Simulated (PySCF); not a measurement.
# HBrCl−, a complex of two parts as drawn: interaction energy

Aim: the interaction energy of `Br` with `[Cl-]`.

Computed with PySCF 2.14.0; each step states its level. No surroundings beyond the atoms listed, unless a continuum is named. Atoms count from 0, parts from 1.

### Step 1. Starting point

3 atoms, charge -1, multiplicity 1; geometry: GFN2-xTB. Parts: 1 = atoms 0–1, `Br`, charge 0; 2 = atom 2, `[Cl-]`, charge -1.

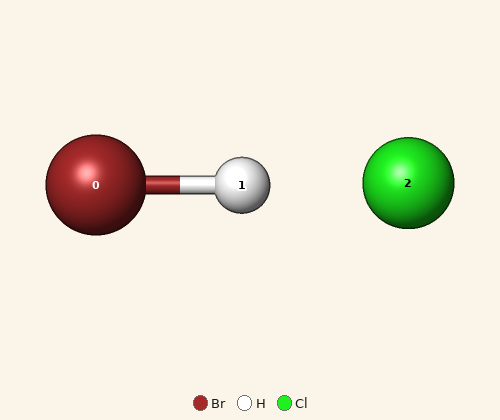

The starting geometry (bromine red, hydrogen white, chlorine green), atoms numbered.

### Step 2. Optimising the geometry at PBE0-D3(BJ)/def2-TZVPD

Job settings and geometry (Å):

```
{"job": {"xc": "PBE0", "basis": "def2-TZVPD", "d3": "d3bj", "grid": 3, "kind": "geom", "shake": 0.01}, "charge": -1, "multiplicity": 1, "parts": [{"atoms": "0-1", "charge": 0, "multiplicity": 1}, {"atoms": "2-2", "charge": -1, "multiplicity": 1}]}
Br     0.714168     0.118691     0.148355
H     -0.687218    -0.314905    -0.308552
Cl    -2.278917    -0.833997    -0.831698
```

The run is started by

```
OMP_NUM_THREADS=1 python cluster_run.py task.json out
```

The driver reads the jobs from task.json and runs them one after another.

The program printed:

```text
step   0  E = -3034.63350039  max force = 0.021073
step   1  E = -3034.63919344  max force = 0.007923
step   2  E = -3034.63955293  max force = 0.006042
step   3  E = -3034.63983203  max force = 0.005122
step   4  E = -3034.64017495  max force = 0.003750
step   5  E = -3034.64029819  max force = 0.000937
step   6  E = -3034.64031103  max force = 0.000100
optimisation converged
```

Wall time 38 s (1 thread of Arm Neoverse N1, shared host); peak memory 0.45 GiB.

The steps of the relaxation:

| step | energy from step 0 (eV) | largest force component (eV/Å) |
| --- | --- | --- |
| 0 | 0.0000 | 1.0836 |
| 1 | -0.1549 | 0.4074 |
| 2 | -0.1647 | 0.3107 |
| 3 | -0.1723 | 0.2634 |
| 4 | -0.1816 | 0.1928 |
| 5 | -0.1850 | 0.0482 |
| 6 | -0.1853 | 0.0051 |

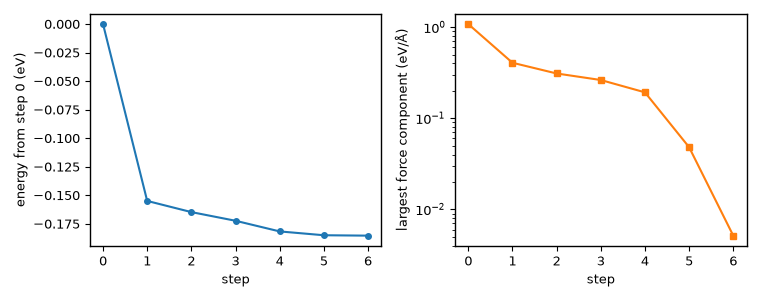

Energy and largest force along the relaxation.

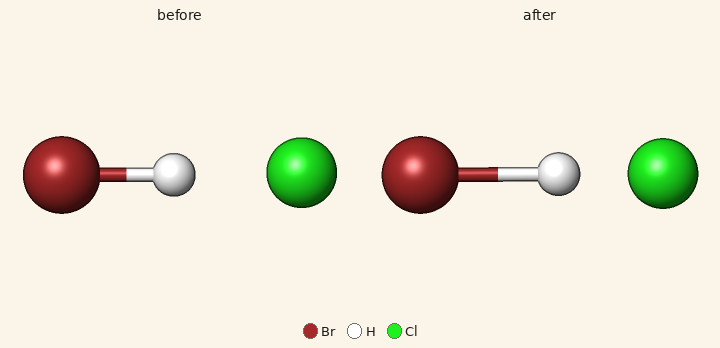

Before and after, at one scale.

Distances of close pairs at the start and the end, largest changes first:

| bond | before (Å) | after (Å) | change (Å) |
| --- | --- | --- | --- |
| Br0–H1 | 1.536 | 1.893 | +0.356 |
| H1–Cl2 | 1.754 | 1.433 | -0.321 |

The next job starts from the end point, and lists it.

| at the end point | value |
| --- | --- |
| point group (found at 0.08 Å tolerance) | Cinfv |
| rotational constants (GHz, main isotopes) | 1.881, 1.881 |

Contacts at the end point (a selection, picked against the atoms' radii; other short pairs can be missing):

| atoms | distance (Å) | kind (by distance and angle) | angle (°) |
| --- | --- | --- | --- |
| H1···Cl2 | 1.43 | bonding distance | – |

Against the parts relaxed at this level the binding energy is -32.08 kcal/mol, without counterpoise. A hydrogen has moved between the parts, so this holds the energy of that transfer.

### Step 3. Coupled-cluster interaction energy: CCSD(T) and MP2, 1.43 Å

Job settings and geometry (Å):

```
{"job": {"kind": "intercc", "basis": "aug-cc-pVDZ", "basis_mid": "aug-cc-pVTZ", "basis_large": "aug-cc-pVQZ"}, "charge": -1, "multiplicity": 1, "parts": [{"atoms": "0-1", "charge": 0, "multiplicity": 1}, {"atoms": "2-2", "charge": -1, "multiplicity": 1}]}
Br     0.833427     0.154557     0.186900
H     -0.890019    -0.388046    -0.376409
Cl    -2.195164    -0.796986    -0.802685
```

With the program's defaults for keys left out, this is: CCSD(T)/aug-cc-pVDZ and MP2/aug-cc-pVTZ, aug-cc-pVQZ counterpoise interaction energy, frozen core, gas phase.

The program printed:

```text
part 1, own basis, geometry of the cluster
final grid: 18448 points
cycle   1  E = -2572.9542844048  dE = -1.303e+00  |g| = 2.341e-01  |ddm| = 2.056e+00
cycle   2  E = -2572.9820354610  dE = -2.775e-02  |g| = 1.283e-01  |ddm| = 5.623e-01
cycle   3  E = -2572.9868522019  dE = -4.817e-03  |g| = 2.939e-02  |ddm| = 1.683e-01
cycle   4  E = -2572.9873625632  dE = -5.104e-04  |g| = 1.108e-02  |ddm| = 6.027e-02
cycle   5  E = -2572.9874726026  dE = -1.100e-04  |g| = 2.766e-03  |ddm| = 2.958e-02
cycle   6  E = -2572.9874809581  dE = -8.356e-06  |g| = 6.486e-04  |ddm| = 8.827e-03
cycle   7  E = -2572.9874812722  dE = -3.141e-07  |g| = 1.283e-04  |ddm| = 1.804e-03
cycle   8  E = -2572.9874812803  dE = -8.104e-09  |g| = 9.039e-06  |ddm| = 2.870e-04
cycle   9  E = -2572.9874812804  dE = -6.776e-11  |g| = 1.085e-06  |ddm| = 3.139e-05
converged SCF energy = -2572.9874812804

part 2, own basis, geometry of the cluster
final grid: 11752 points
cycle   1  E = -459.5313811503  dE = -2.624e-01  |g| = 3.308e-01  |ddm| = 5.018e-01
cycle   2  E = -459.5679486961  dE = -3.657e-02  |g| = 1.745e-01  |ddm| = 9.729e-01
cycle   3  E = -459.5736707431  dE = -5.722e-03  |g| = 1.447e-02  |ddm| = 1.846e-01
cycle   4  E = -459.5737325466  dE = -6.180e-05  |g| = 2.898e-03  |ddm| = 3.265e-02
cycle   5  E = -459.5737369306  dE = -4.384e-06  |g| = 3.723e-04  |ddm| = 1.275e-02
cycle   6  E = -459.5737370341  dE = -1.035e-07  |g| = 1.955e-05  |ddm| = 2.526e-03
cycle   7  E = -459.5737370343  dE = -2.409e-10  |g| = 2.152e-06  |ddm| = 8.779e-05
converged SCF energy = -459.5737370343

part 1, own basis, relaxed alone
final grid: 18448 points
cycle   1  E = -2573.0328232525  dE = -1.132e+00  |g| = 2.013e-01  |ddm| = 2.392e+00
cycle   2  E = -2573.0470368806  dE = -1.421e-02  |g| = 7.277e-02  |ddm| = 4.297e-01
cycle   3  E = -2573.0485645791  dE = -1.528e-03  |g| = 1.675e-02  |ddm| = 9.648e-02
cycle   4  E = -2573.0487333955  dE = -1.688e-04  |g| = 5.751e-03  |ddm| = 2.772e-02
cycle   5  E = -2573.0487544944  dE = -2.110e-05  |g| = 1.782e-03  |ddm| = 8.669e-03
cycle   6  E = -2573.0487567826  dE = -2.288e-06  |g| = 3.107e-04  |ddm| = 3.626e-03
cycle   7  E = -2573.0487568552  dE = -7.256e-08  |g| = 5.008e-05  |ddm| = 9.165e-04
cycle   8  E = -2573.0487568564  dE = -1.186e-09  |g| = 7.039e-06  |ddm| = 1.178e-04
cycle   9  E = -2573.0487568564  dE = -4.729e-11  |g| = 1.080e-06  |ddm| = 2.751e-05
converged SCF energy = -2573.0487568564

part 2, own basis, relaxed alone: E = -459.5737370343 (as before)

cluster
final grid: 4696 points
cycle   1  E = -3032.6285548782  dE = -1.505e-01  |g| = 1.819e-01  |ddm| = 1.760e+00
cycle   2  E = -3032.6510448968  dE = -2.249e-02  |g| = 7.705e-02  |ddm| = 5.077e-01
cycle   3  E = -3032.6565788703  dE = -5.534e-03  |g| = 3.449e-02  |ddm| = 2.393e-01
cycle   4  E = -3032.6576700139  dE = -1.091e-03  |g| = 8.887e-03  |ddm| = 1.157e-01
cycle   5  E = -3032.6577420555  dE = -7.204e-05  |g| = 2.512e-03  |ddm| = 2.684e-02
cycle   6  E = -3032.6577457247  dE = -3.669e-06  |g| = 5.228e-04  |ddm| = 5.754e-03
cycle   7  E = -3032.6577458856  dE = -1.609e-07  |g| = 1.199e-04  |ddm| = 1.344e-03
cycle   8  E = -3032.6577458939  dE = -8.245e-09  |g| = 2.923e-05  |ddm| = 2.840e-04
cycle   9  E = -3032.6577458948  dE = -9.045e-10  |g| = 6.711e-06  |ddm| = 1.519e-04
converged SCF energy = -3032.6577458948

part 1 in the basis of the cluster
final grid: 4696 points
cycle   1  E = -2572.9875144212  dE = -3.167e-05  |g| = 1.061e-03  |ddm| = 1.958e-01
cycle   2  E = -2572.9875146856  dE = -2.644e-07  |g| = 1.336e-04  |ddm| = 2.060e-02
cycle   3  E = -2572.9875146906  dE = -4.986e-09  |g| = 4.220e-05  |ddm| = 2.639e-03
cycle   4  E = -2572.9875146908  dE = -2.333e-10  |g| = 6.175e-06  |ddm| = 1.340e-04
converged SCF energy = -2572.9875146908

part 2 in the basis of the cluster
final grid: 4696 points
cycle   1  E = -459.5736011944  dE = -4.812e-05  |g| = 1.340e-03  |ddm| = 1.067e-01
cycle   2  E = -459.5736016686  dE = -4.742e-07  |g| = 2.124e-04  |ddm| = 1.884e-02
cycle   3  E = -459.5736016974  dE = -2.877e-08  |g| = 9.312e-05  |ddm| = 3.976e-03
cycle   4  E = -459.5736017000  dE = -2.575e-09  |g| = 1.724e-05  |ddm| = 5.408e-04
cycle   5  E = -459.5736017003  dE = -3.536e-10  |g| = 2.901e-06  |ddm| = 2.715e-04
converged SCF energy = -459.5736017003

Interaction energy (kcal/mol)
  counterpoise      -63.710
  uncorrected       -66.265
  dispersion part     0.000
  deformation        36.190
  binding           -27.520

Decomposition of the uncorrected value (kcal/mol)
  electrostatic     -56.661
  Pauli             108.740
  orbital          -112.765
  dispersion          0.000
  correlation        -5.578

Charge of each part in the cluster: -0.387 -0.613
part 1, own basis, geometry of the cluster
final grid: 18448 points
cycle   1  E = -2572.9566713903  dE = -1.315e+00  |g| = 2.531e-01  |ddm| = 6.627e+00
cycle   2  E = -2572.9849199024  dE = -2.825e-02  |g| = 1.254e-01  |ddm| = 5.884e-01
cycle   3  E = -2572.9895281086  dE = -4.608e-03  |g| = 3.380e-02  |ddm| = 2.210e-01
cycle   4  E = -2572.9900104554  dE = -4.823e-04  |g| = 1.348e-02  |ddm| = 8.721e-02
cycle   5  E = -2572.9901380063  dE = -1.276e-04  |g| = 3.663e-03  |ddm| = 4.165e-02
cycle   6  E = -2572.9901517523  dE = -1.375e-05  |g| = 8.331e-04  |ddm| = 1.279e-02
cycle   7  E = -2572.9901522245  dE = -4.722e-07  |g| = 1.874e-04  |ddm| = 3.007e-03
cycle   8  E = -2572.9901522402  dE = -1.571e-08  |g| = 1.507e-05  |ddm| = 5.071e-04
cycle   9  E = -2572.9901522404  dE = -1.328e-10  |g| = 1.507e-06  |ddm| = 5.681e-05
converged SCF energy = -2572.9901522404

part 2, own basis, geometry of the cluster
final grid: 11752 points
cycle   1  E = -459.5342451570  dE = -2.626e-01  |g| = 3.296e-01  |ddm| = 7.092e-01
cycle   2  E = -459.5708423922  dE = -3.660e-02  |g| = 1.774e-01  |ddm| = 9.359e-01
cycle   3  E = -459.5765244725  dE = -5.682e-03  |g| = 1.539e-02  |ddm| = 4.004e-01
cycle   4  E = -459.5765884905  dE = -6.402e-05  |g| = 3.203e-03  |ddm| = 3.479e-02
cycle   5  E = -459.5765934595  dE = -4.969e-06  |g| = 4.344e-04  |ddm| = 1.106e-02
cycle   6  E = -459.5765936147  dE = -1.552e-07  |g| = 3.518e-05  |ddm| = 2.672e-03
cycle   7  E = -459.5765936161  dE = -1.445e-09  |g| = 1.941e-06  |ddm| = 2.890e-04
cycle   8  E = -459.5765936161  dE = -2.160e-12  |g| = 1.965e-07  |ddm| = 5.823e-06
converged SCF energy = -459.5765936161

part 1, own basis, relaxed alone
final grid: 18448 points
cycle   1  E = -2573.0352439887  dE = -1.144e+00  |g| = 2.274e-01  |ddm| = 6.965e+00
cycle   2  E = -2573.0498765823  dE = -1.463e-02  |g| = 8.727e-02  |ddm| = 4.701e-01
cycle   3  E = -2573.0514871846  dE = -1.611e-03  |g| = 1.663e-02  |ddm| = 1.291e-01
cycle   4  E = -2573.0516636070  dE = -1.764e-04  |g| = 5.350e-03  |ddm| = 4.069e-02
cycle   5  E = -2573.0516861481  dE = -2.254e-05  |g| = 1.679e-03  |ddm| = 1.458e-02
cycle   6  E = -2573.0516877082  dE = -1.560e-06  |g| = 3.916e-04  |ddm| = 4.377e-03
cycle   7  E = -2573.0516877899  dE = -8.165e-08  |g| = 7.526e-05  |ddm| = 1.231e-03
cycle   8  E = -2573.0516877922  dE = -2.254e-09  |g| = 1.017e-05  |ddm| = 2.391e-04
cycle   9  E = -2573.0516877922  dE = -6.912e-11  |g| = 1.623e-06  |ddm| = 3.682e-05
converged SCF energy = -2573.0516877922

part 2, own basis, relaxed alone: E = -459.5765936161 (as before)

cluster
final grid: 4696 points
cycle   1  E = -3032.6340699505  dE = -1.507e-01  |g| = 1.856e-01  |ddm| = 1.865e+00
cycle   2  E = -3032.6566650779  dE = -2.260e-02  |g| = 7.899e-02  |ddm| = 4.718e-01
cycle   3  E = -3032.6621306122  dE = -5.466e-03  |g| = 3.640e-02  |ddm| = 2.432e-01
cycle   4  E = -3032.6633826451  dE = -1.252e-03  |g| = 1.011e-02  |ddm| = 1.460e-01
cycle   5  E = -3032.6634614152  dE = -7.877e-05  |g| = 3.214e-03  |ddm| = 3.437e-02
cycle   6  E = -3032.6634670801  dE = -5.665e-06  |g| = 6.448e-04  |ddm| = 9.662e-03
cycle   7  E = -3032.6634673093  dE = -2.292e-07  |g| = 1.533e-04  |ddm| = 2.062e-03
cycle   8  E = -3032.6634673220  dE = -1.277e-08  |g| = 3.441e-05  |ddm| = 5.707e-04
cycle   9  E = -3032.6634673233  dE = -1.228e-09  |g| = 8.838e-06  |ddm| = 2.022e-04
cycle  10  E = -3032.6634673233  dE = -4.002e-11  |g| = 3.009e-06  |ddm| = 3.564e-05
converged SCF energy = -3032.6634673233

part 1 in the basis of the cluster
final grid: 4696 points
cycle   1  E = -2572.9901616022  dE = -6.921e-06  |g| = 4.565e-04  |ddm| = 1.134e-01
cycle   2  E = -2572.9901616514  dE = -4.923e-08  |g| = 4.912e-05  |ddm| = 8.986e-03
cycle   3  E = -2572.9901616526  dE = -1.145e-09  |g| = 7.885e-06  |ddm| = 1.125e-03
cycle   4  E = -2572.9901616526  dE = -5.821e-11  |g| = 3.456e-06  |ddm| = 8.116e-05
converged SCF energy = -2572.9901616526

part 2 in the basis of the cluster
final grid: 4696 points
cycle   1  E = -459.5764281763  dE = -9.593e-06  |g| = 7.811e-04  |ddm| = 1.109e-01
cycle   2  E = -459.5764284504  dE = -2.741e-07  |g| = 2.062e-04  |ddm| = 1.388e-02
cycle   3  E = -459.5764284787  dE = -2.831e-08  |g| = 9.056e-05  |ddm| = 2.153e-03
cycle   4  E = -459.5764284830  dE = -4.330e-09  |g| = 1.187e-05  |ddm| = 7.663e-04
cycle   5  E = -459.5764284832  dE = -1.736e-10  |g| = 2.269e-06  |ddm| = 1.805e-04
converged SCF energy = -459.5764284832

Interaction energy (kcal/mol)
  counterpoise      -65.205
  uncorrected       -67.133
  dispersion part     0.000
  deformation        36.571
  binding           -28.633

Decomposition of the uncorrected value (kcal/mol)
  electrostatic     -56.819
  Pauli             108.998
  orbital          -112.982
  dispersion          0.000
  correlation        -6.331

Charge of each part in the cluster: -0.388 -0.612
part 1 in the basis of the cluster: E(HF) = -2572.913168290  E2 = -0.158059720  E(CCSD corr) = -0.175798905  (T) = -0.005119846
part 2 in the basis of the cluster: E(HF) = -459.563825523  E2 = -0.162232549  E(CCSD corr) = -0.173906012  (T) = -0.004583341
cluster: E(HF) = -3032.573243043  E2 = -0.320209463  E(CCSD corr) = -0.341642118  (T) = -0.009423353

Counterpoise interaction energy (kcal/mol)
  hf_small                 -60.397
  mp2_small                -60.345
  ccsd_small               -55.338
  ccsdt_small              -55.162
  hf_large                 -60.791
  mp2_large                -65.205
  hf_middle                -60.636
  mp2_middle               -63.710
  scs_mp2_large            -61.797
  mp2_limit                -66.181
  ccsdt_less_mp2             5.183
  ccsdt_limit_estimate     -60.998
  bsse_mp2_large             1.929
```

It took 41 s on 1 thread of Arm Neoverse N1, shared host; peak memory 0.55 GiB.

Contacts at this geometry (a selection, picked against the atoms' radii; other short pairs can be missing):

| atoms | distance (Å) | kind (by distance and angle) | angle (°) |
| --- | --- | --- | --- |
| H1···Cl2 | 1.43 | bonding distance | – |

Differences are taken before rounding.

| method | interaction energy (kcal/mol) | from CCSD(T), limit estimate (kcal/mol) |
| --- | --- | --- |
| HF/aug-cc-pVDZ | -60.40 | +0.60 |
| MP2/aug-cc-pVDZ | -60.35 | +0.65 |
| CCSD/aug-cc-pVDZ | -55.34 | +5.66 |
| CCSD(T)/aug-cc-pVDZ | -55.16 | +5.84 |
| HF/aug-cc-pVQZ | -60.79 | +0.21 |
| MP2/aug-cc-pVQZ | -65.20 | -4.21 |
| SCS-MP2/aug-cc-pVQZ | -61.80 | -0.80 |
| MP2, extrapolated | -66.18 | -5.18 |
| CCSD(T), limit estimate | -61.00 | 0 |

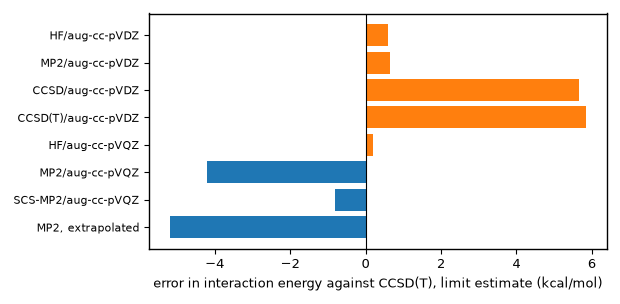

How far each level lands from CCSD(T), limit estimate.

These energies keep the parts at their geometry in the cluster; deforming them to it costs 36.57 kcal/mol (MP2).

At this geometry H1 has moved to Cl2 of another part (1.43 Å), so this energy is mostly that of cutting a chemical bond between strained fragments, not an intermolecular interaction.

(Part 1 of 4 ends here.)
